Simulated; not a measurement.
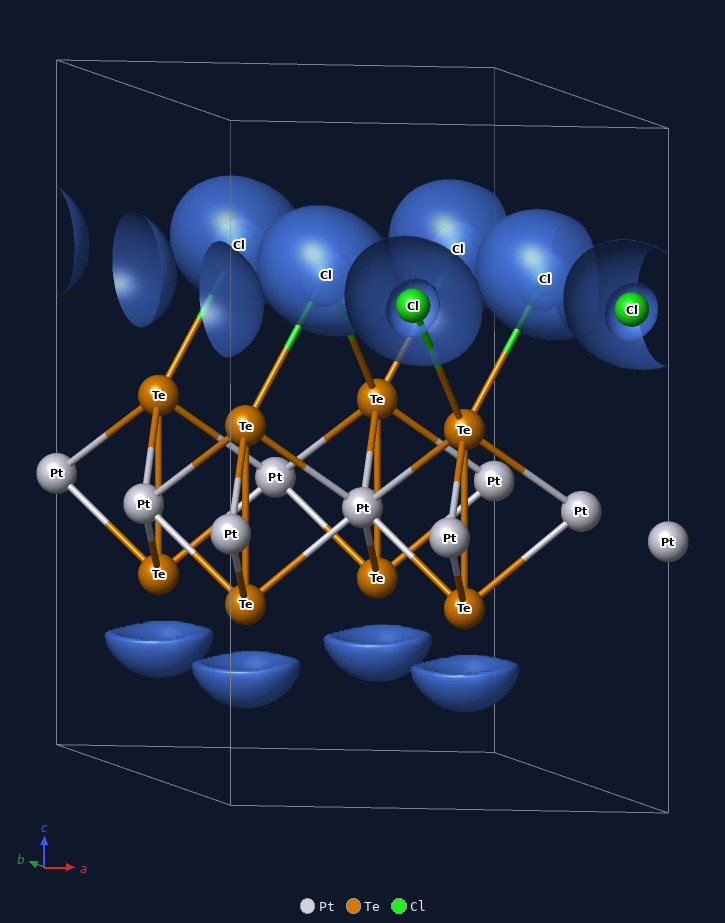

*Te₂PtCl (slab). Isosurface of the electron localisation function at 0.75 (blue), seen slightly off an axis. Core shells and regions of very low density are left out. Sticks mark near contacts.*

A point of a scan over the structure, not its minimum; not relaxed (largest force 1.2 eV/Å); PAW files of the earlier set (soft_1); the program warned that a starting moment wasn't kept; spin-polarised, but the moments vanished.

Level of theory: DFT PBE+D3(BJ), scalar-relativistic, plane waves, PAW.

```yaml
crystal:
  lattice:
    - [3.83210, 0.00000, 0.00000]
    - [-1.91605, 3.31870, 0.00000]
    - [0.00000, 0.00000, 20.44562]
  atoms:
    - { symbol: Pt, position: [0.00000, 0.00000, 0.27257] }
    - { symbol: Te, position: [0.33333, 0.66667, 0.34949] }
    - { symbol: Te, position: [0.33333, 0.66667, 0.19564] }
    - { symbol: Cl, position: [0.83333, 0.00000, 0.47177] }
```

Question: What do the ELF domains correspond to?

Answer: The ELF exceeds this value in one lobe on Te, pointing away from the bonds (lone pairs) and one region wrapped around Cl (its valence shell), counted in one cell of 4 atoms. Counts are for one cell; the picture repeats the cell along the surface. Profiles from the grid: Te–Pt (2.71 Å): the ELF is about 0.45 at the midpoint and 0.30 at its lowest between the atoms. Te–Cl (3.02 Å): the ELF peaks at about 0.85 in the valence shell of Cl, 0.8 Å from its nucleus, and drops to about 0.30 between the two atoms.

The PBE+D3(BJ) single point behind this (4 atoms in its input) took 2 min of wall time on one thread of Arm Neoverse V1, with a peak memory of 0.8 GiB. The command was `dft run input.yaml --threads 1 --pin off --max-ram 3072MiB --backend cpu --events-out ev --progress --plain --runs-dir out`. The host was shared, so the time is rough. The program was a development build.
